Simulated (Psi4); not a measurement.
## SiNH4O (charge −1): single-point calculation

System: SiNH4O, charge −1.
Method: FNO-CCSD/6-31G*, RHF (Psi4 1.11).

The geometry comes from this level: GFN2-xTB.

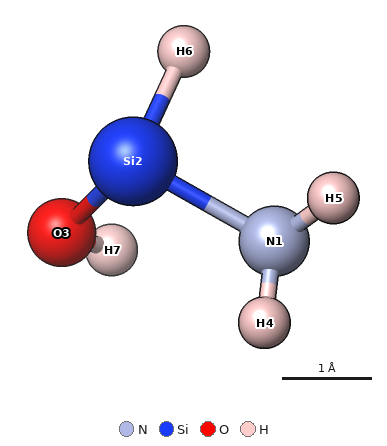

The structure as given in the input (ball-and-stick view, seen at a tilt; atoms are numbered from 1 in the order of the input). Bond lengths as drawn: H–N 1.02 Å, H–O 0.96 Å, H–Si 1.55 Å, N–Si 1.83 Å and O–Si 1.70 Å.

### The input (input.json)
```
{
  "schema_name": "qcschema_input",
  "schema_version": 1,
  "molecule": {
    "schema_name": "qcschema_molecule",
    "schema_version": 2,
    "symbols": ["N", "Si", "O", "H", "H", "H", "H"],
    "geometry": [-1.77681499, 0.1518017, -0.92587131, 0.77129172, 1.18107883, 1.18799523, 3.26070353, -0.34311757, -0.14150269, -1.66573689, 1.06918814, -2.61010862, -3.47197491, 0.64199666, -0.17119029, 0.01387059, -0.6672434, 3.34118697, 2.86867985, -2.03372326, -0.68050927],
    "molecular_charge": -1,
    "molecular_multiplicity": 1,
    "fix_symmetry": "c1"
  },
  "driver": "energy",
  "model": {
    "method": "fno-ccsd",
    "basis": "6-31G*"
  },
  "keywords": {
    "reference": "rhf",
    "scf_type": "df",
    "freeze_core": true,
    "occ_tolerance": 0.0001,
    "df_basis_scf": "def2-universal-jfit"
  }
}
```

Launch command:
```bash
psi4 --qcschema input.json -n 1 --memory 1600MB
```

### The program's output
```
Psi4 1.11 release

   => Loading Basis Set <=

    Name: 6-31G*
    Role: ORBITAL
    Keyword: BASIS

         ---------------------------------------------------------
                                   SCF
                              RHF Reference
                        1 Threads,   1525 MiB Core
         ---------------------------------------------------------

  ==> Geometry <==

    Molecular point group: c1
    Full point group: C1

    Geometry (in Bohr), charge = -1, multiplicity = 1:

       Center              X                  Y                   Z               Mass
    ------------   -----------------  -----------------  -----------------  -----------------
         N           -2.528019788838    -0.310780684573    -1.214334687388    14.003074004430
         SI           0.020086921162     0.718496445427     0.899531852612    27.976926534650
         O            2.509498731162    -0.805699954573    -0.429966067388    15.994914619570
         H           -2.416941688838     0.606605755427    -2.898571997388     1.007825032230
         H           -4.223179708838     0.179414275427    -0.459653667388     1.007825032230
         H           -0.737334208838    -1.129825784573     3.052723592612     1.007825032230
         H            2.117475051162    -2.496305644573    -0.968972647388     1.007825032230

  Running in c1 symmetry.

  Rotational constants: A =      0.66295  B =      0.25124  C =      0.19626 [cm^-1]
  Rotational constants: A =  19874.65233  B =   7531.94086  C =   5883.87048 [MHz]
  Nuclear repulsion =  108.376372024608187

  Charge       = -1
  Multiplicity = 1
  Electrons    = 34
  Nalpha       = 17
  Nbeta        = 17

  ==> Algorithm <==

  SCF Algorithm Type is DF.
  DIIS enabled.
  MOM disabled.
  Fractional occupation disabled.
  Guess Type is SAD.
  Energy threshold   = 1.00e-08
  Density threshold  = 1.00e-08
  Integral threshold = 1.00e-12

  ==> Primary Basis <==

  Basis Set: 6-31G*
    Blend: 6-31G*
    Number of shells: 28
    Number of basis functions: 57
    Number of Cartesian functions: 57
    Spherical Harmonics?: false
    Max angular momentum: 2

   => Loading Basis Set <=

    Name: DEF2-UNIVERSAL-JFIT
    Role: JKFIT
    Keyword: DF_BASIS_SCF

  ==> Integral Setup <==

  DFHelper Memory: AOs need 0.007 GiB; user supplied 1.118 GiB.
  SCF_SUBTYPE=INCORE selected. In-core MEM_DF algorithm will be used.
  Using in-core AOs.

  ==> MemDFJK: Density-Fitted J/K Matrices <==

    J tasked:                   Yes
    K tasked:                   Yes
    wK tasked:                   No
    Memory [MiB]:              1144
    Algorithm:                 Core
    Schwarz Cutoff:           1E-12
    Mask sparsity (%):       0.1847
    Fitting Condition:        1E-10

   => Auxiliary Basis Set <=

  Basis Set: DEF2-UNIVERSAL-JFIT
    Blend: DEF2-UNIVERSAL-JFIT
    Number of shells: 67
    Number of basis functions: 233
    Number of Cartesian functions: 233
    Spherical Harmonics?: false
    Max angular momentum: 4

  Minimum eigenvalue in the overlap matrix is 9.0113425149E-03.
  Reciprocal condition number of the overlap matrix is 1.5299802184E-03.
    Using symmetric orthogonalization.

  ==> Pre-Iterations <==

  SCF Guess: Superposition of Atomic Densities via on-the-fly atomic UHF (no occupation information).

   -------------------------
    Irrep   Nso     Nmo
   -------------------------
     A         57      57
   -------------------------
    Total      57      57
   -------------------------

  ==> Iterations <==

                           Total Energy        Delta E     RMS |[F,P]|

   @DF-RHF iter SAD:  -418.31806774428645   -4.18318e+02   0.00000e+00
   @DF-RHF iter   1:  -419.13207795748821   -8.14010e-01   1.08270e-02 ADIIS/DIIS
   @DF-RHF iter   2:  -419.26580384589141   -1.33726e-01   6.45724e-03 ADIIS/DIIS
   @DF-RHF iter   3:  -419.31623131478335   -5.04275e-02   7.00352e-04 ADIIS/DIIS
   @DF-RHF iter   4:  -419.31743429687526   -1.20298e-03   2.01963e-04 ADIIS/DIIS
   @DF-RHF iter   5:  -419.31753129640492   -9.69995e-05   6.19059e-05 DIIS
   @DF-RHF iter   6:  -419.31754007386377   -8.77746e-06   1.92917e-05 DIIS
   @DF-RHF iter   7:  -419.31754130176131   -1.22790e-06   4.10697e-06 DIIS
   @DF-RHF iter   8:  -419.31754139356929   -9.18080e-08   9.57643e-07 DIIS
   @DF-RHF iter   9:  -419.31754139951221   -5.94292e-09   2.50110e-07 DIIS
   @DF-RHF iter  10:  -419.31754140004136   -5.29155e-10   7.51622e-08 DIIS
   @DF-RHF iter  11:  -419.31754140008832   -4.69527e-11   1.72947e-08 DIIS
   @DF-RHF iter  12:  -419.31754140008997   -1.64846e-12   3.93658e-09 DIIS
  Energy and wave function converged.

  ==> Post-Iterations <==

    Orbital Energies [Eh]
    ---------------------

    Doubly Occupied:

       1A    -68.470970     2A    -20.327337     3A    -15.319585
       4A     -5.831925     5A     -3.695791     6A     -3.692087
       7A     -3.688900     8A     -1.097485     9A     -0.905577
      10A     -0.486711    11A     -0.426684    12A     -0.406730
      13A     -0.307792    14A     -0.287650    15A     -0.235421
      16A     -0.211032    17A     -0.031787

    Virtual:

      18A      0.359824    19A      0.369918    20A      0.436333
      21A      0.471589    22A      0.498717    23A      0.542190
      24A      0.603857    25A      0.673358    26A      0.753145
      27A      0.792598    28A      0.974279    29A      1.044194
      30A      1.081813    31A      1.137256    32A      1.201492
      33A      1.304101    34A      1.340255    35A      1.353414
      36A      1.410391    37A      1.432584    38A      1.446791
      39A      1.503991    40A      1.541379    41A      1.618906
      42A      1.668286    43A      1.734731    44A      1.819111
      45A      2.239566    46A      2.272341    47A      2.291767
      48A      2.414019    49A      2.474159    50A      2.576650
      51A      2.833351    52A      2.969199    53A      2.998815
      54A      3.148069    55A      3.568742    56A      4.275563
      57A      4.336087

    Final Occupation by Irrep:
              A
    DOCC [    17 ]
    NA   [    17 ]
    NB   [    17 ]

  @DF-RHF Final Energy:  -419.31754140008997

   => Energetics <=

    Nuclear Repulsion Energy =            108.3763720246081874
    One-Electron Energy =                -804.5408999409656872
    Two-Electron Energy =                 276.8469865162675774
    Total Energy =                       -419.3175414000899650

Computation Completed

Properties will be evaluated at   0.000000,   0.000000,   0.000000 [a0]

Properties computed using the SCF density matrix

 Multipole Moments:

 ------------------------------------------------------------------------------------
     Multipole            Electronic (a.u.)      Nuclear  (a.u.)        Total (a.u.)
 ------------------------------------------------------------------------------------

 L = 1.  Multiply by 2.5417464519 to convert [e a0] to [Debye]
 Dipole X            :          2.1006371           -2.5989123           -0.4982752
 Dipole Y            :          0.7366239           -1.4022256           -0.6656016
 Dipole Z            :         -0.3462306           -0.6211001           -0.9673307
 Magnitude           :                                                    1.2755518

 ------------------------------------------------------------------------------------

	total time  =          0 seconds =       0.00 minutes
 MINTS: Wrapper to libmints.

   Calculation information:
      Number of threads:                 1
      Number of atoms:                   7
      Number of AO shells:              28
      Number of SO shells:              28
      Number of primitives:             73
      Number of atomic orbitals:        57
      Number of basis functions:        57

      Number of irreps:                  1
      Integral cutoff                 1.00e-12
      Number of functions per irrep: [  57 ]

 OEINTS: Overlap, kinetic, potential, dipole, and quadrupole integrals
         stored in file 35.

      Computing two-electron integrals...done
      Computed 1323631 non-zero two-electron integrals.
        Stored in file 33.

        *******************************************************
        *                                                     *
        *               Frozen Natural Orbitals               *
        *                                                     *
        *******************************************************

        ==> Transform (OV|OV) integrals <==

	Presorting SO-basis two-electron integrals.
	Sorting File: SO Ints (nn|nn) nbuckets = 1
	Constructing frozen core operators
	Starting first half-transformation.
	Sorting half-transformed integrals.
	First half integral transformation complete.
	Starting second half-transformation.
	Two-electron integral transformation complete.

        ==> Build MP2 amplitudes, OPDM, and NOs <==

        OS MP2 correlation energy:            -0.322200261243
        SS MP2 correlation energy:            -0.107593097692
        MP2 correlation energy:               -0.429793358935
      * MP2 total energy:                   -419.747334759025

        Cutoff for significant NO occupancy: 1.000e-04

        No. virtuals per irrep (original):  [  40 ]
        No. virtuals per irrep (truncated): [  39 ]

        Retaining 39 of 40 virtual orbitals.

	total time  =          0 seconds =       0.00 minutes

        ==> Transform all two-electron integrals <==

	Presorting SO-basis two-electron integrals.
	Sorting File: SO Ints (nn|nn) nbuckets = 1
	Constructing frozen core operators
	Starting first half-transformation.
	Sorting half-transformed integrals.
	First half integral transformation complete.
	Starting second half-transformation.
	Two-electron integral transformation complete.

	total time  =          0 seconds =       0.00 minutes

        **********************************************************
        *                                                        *
        *                   CCSD Integral Sort                   *
        *                                                        *
        **********************************************************

        CC integral sort will use                     27.85 mb

        Number of (ab|cd) temporary files:                2
        Number of (ab|ci) temporary files:                3
        Starting temporary file number:                 270

        Initial sort........done.

        Sort (IJ|KL)........done.
        Sort (IJ|KA) 1/2....done.
        Sort (IJ|KA) 2/2....done.
        Sort (IA|JB)........done.
        Sort (IJ|AB)........done.
        Sort (IA|BC) 1/3....done.
        Sort (IA|BC) 2/3....done.
        Sort (IA|BC) 3/3....done.
        Sort (AB|CD) 1/2....done.
        Sort (AB|CD) 2/2....done.

	total time  =          0 seconds =       0.00 minutes

        *****************************************************
        *                                                   *
        *                       CCSD                        *
        *                                                   *
        *****************************************************

  ==> Input parameters <==

        Freeze core orbitals?                 yes
        Use frozen natural orbitals?          yes
        r_convergence:                  1.000e-07
        e_convergence:                  1.000e-06
        Number of DIIS vectors:                 8
        Number of frozen core orbitals:         7
        Number of active occupied orbitals:    10
        Number of active virtual orbitals:     39
        Number of frozen virtual orbitals:      1

  ==> Memory <==

        available memory =                           1525.88 mb
        minimum memory requirements for CCSD =          3.52 mb

  ==> Define tiling <==

        v(ab,cd) diagrams will be evaluated in   1 blocks.
        v(ab,ci) diagrams will be evaluated in   1 blocks over ov2.
        v(ab,ci) diagrams will be evaluated in   1 blocks over ov.

  Allocate cpu memory (     8.16 mb).....done.
  Initialize cpu memory..................done.

  ==> MP4(SDQ) <==

        1st-order doubles amplitudes...............done.
        MP2 energy.................................done.
        MP3 energy.................................done.
        2nd-order singles and doubles amplitudes...done.
        MP4(SD)....................................done.
        MP4(Q).....................................done.

  Begin singles and doubles coupled cluster iterations

   Iter  DIIS          Energy       d(Energy)          |d(T)|     time
      0   0 1   -0.4553681110   -0.4553681110    0.0199879920        0
      1   1 1   -0.4570755202   -0.0017074092    0.0090576941        0
      2   2 1   -0.4584866946   -0.0014111744    0.0042515917        0
      3   3 1   -0.4586970795   -0.0002103849    0.0017338655        0
      4   4 1   -0.4586142590    0.0000828205    0.0005966995        0
      5   5 1   -0.4586141669    0.0000000921    0.0002022600        0
      6   6 1   -0.4586215501   -0.0000073832    0.0000870334        0
      7   7 1   -0.4586205168    0.0000010333    0.0000271507        0
      8   8 1   -0.4586200025    0.0000005143    0.0000104802        0
      9   8 2   -0.4586202385   -0.0000002361    0.0000030787        1
     10   8 3   -0.4586202120    0.0000000266    0.0000011381        0
     11   8 4   -0.4586202604   -0.0000000484    0.0000004881        0
     12   8 5   -0.4586202523    0.0000000081    0.0000001554        0
     13   8 6   -0.4586202442    0.0000000081    0.0000000653        0

  CCSD iterations converged!

        T1 diagnostic:                         0.011692799830
        D1 diagnostic:                         0.030719533492

        OS MP2 FNO correction:                -0.000291078840
        SS MP2 FNO correction:                -0.000076736887
        MP2 FNO correction:                   -0.000367815727

        OS MP2 correlation energy:            -0.322200261243
        SS MP2 correlation energy:            -0.107593097692
        MP2 correlation energy:               -0.429793358935
      * MP2 total energy:                   -419.747334759025

        OS MP2.5 correlation energy:          -0.336050178447
        SS MP2.5 correlation energy:          -0.103569829027
        MP2.5 correlation energy:             -0.439620007475
      * MP2.5 total energy:                 -419.757161407565

        OS MP3 correlation energy:            -0.349900095652
        SS MP3 correlation energy:            -0.099546560363
        MP3 correlation energy:               -0.449446656015
      * MP3 total energy:                   -419.766988056105

        OS MP4(SDQ) correlation energy:       -0.359983672866
        SS MP4(SDQ) correlation energy:       -0.094550909611
        MP4(SDQ) correlation energy:          -0.458159435536
      * MP4(SDQ) total energy:              -419.775700835626

        OS CCSD correlation energy:           -0.362580885211
        SS CCSD correlation energy:           -0.096407174680
        CCSD correlation energy:              -0.458988059891
      * CCSD total energy:                  -419.776529459981

  Total time for CCSD iterations:        0.35 s (user)
                                         0.28 s (system)
                                            1 s (total)

  Time per iteration:                    0.02 s (user)
                                         0.02 s (system)
                                         0.08 s (total)

	total time  =          1 seconds =       0.02 minutes

    Psi4 run time: 0:00:02.01
```

### File result.json
```
{
 "driver": "energy",
 "model": {
  "method": "fno-ccsd",
  "basis": "6-31G*"
 },
 "success": true,
 "return_result": -419.77652945998113,
 "properties": {
  "calcinfo_nbasis": 57,
  "calcinfo_nmo": 57,
  "calcinfo_nalpha": 17,
  "calcinfo_nbeta": 17,
  "calcinfo_natom": 7,
  "nuclear_repulsion_energy": 108.37637202460819,
  "return_energy": -419.77652945998113,
  "scf_one_electron_energy": -804.5408999409657,
  "scf_two_electron_energy": 276.8469865162676,
  "scf_dipole_moment": [-0.4982752081465738, -0.665601648198995, -0.9673307414761466],
  "scf_total_energy": -419.31754140008997,
  "scf_iterations": 12,
  "mp2_same_spin_correlation_energy": -0.10759309769175004,
  "mp2_opposite_spin_correlation_energy": -0.3222002612427697,
  "mp2_singles_energy": 0.0,
  "mp2_doubles_energy": -0.42979335893451975,
  "mp2_correlation_energy": -0.42979335893451975,
  "mp2_total_energy": -419.7473347590245,
  "ccsd_same_spin_correlation_energy": -0.0964071746804405,
  "ccsd_opposite_spin_correlation_energy": -0.3625808852107595,
  "ccsd_singles_energy": 0.0,
  "ccsd_doubles_energy": -0.45898805989119995,
  "ccsd_correlation_energy": -0.45898805989118097,
  "ccsd_total_energy": -419.77652945998113,
  "ccsd_iterations": 14
 }
}
```

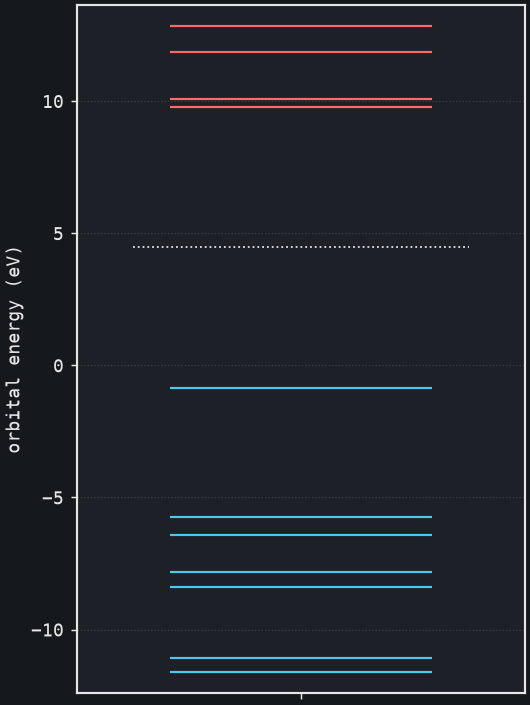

Orbital energies near the frontier (SCF reference); the dotted line parts filled from empty levels, and levels within 0.02 eV of each other stand side by side. Highest filled −0.86 eV, lowest empty 9.79 eV, 10.65 eV apart.

### Summary

```json
{"quantity": "outcome", "value": "converged"}
{"quantity": "total energy", "value": "−419.776529 hartree"}
{"quantity": "SCF energy", "value": "−419.317541 hartree"}
{"quantity": "MP2 energy", "value": "−419.747335 hartree"}
{"quantity": "CCSD energy", "value": "−419.776529 hartree"}
{"quantity": "correlation energy", "value": "−0.458988 hartree"}
{"quantity": "basis functions", "value": "57"}
{"quantity": "T1 diagnostic", "value": "0.012"}
{"quantity": "HOMO of the SCF reference", "value": "−0.86 eV"}
{"quantity": "LUMO of the SCF reference", "value": "9.79 eV"}
{"quantity": "hardware", "value": "1 thread of Intel Xeon (Granite Rapids), 192 GiB of memory available, shared host"}
{"quantity": "wall time", "value": "2.9 s"}
{"quantity": "peak memory", "value": "0.28 GiB"}
```

Settings chosen away from the usual ones: df_basis_scf set to def2-universal-jfit.
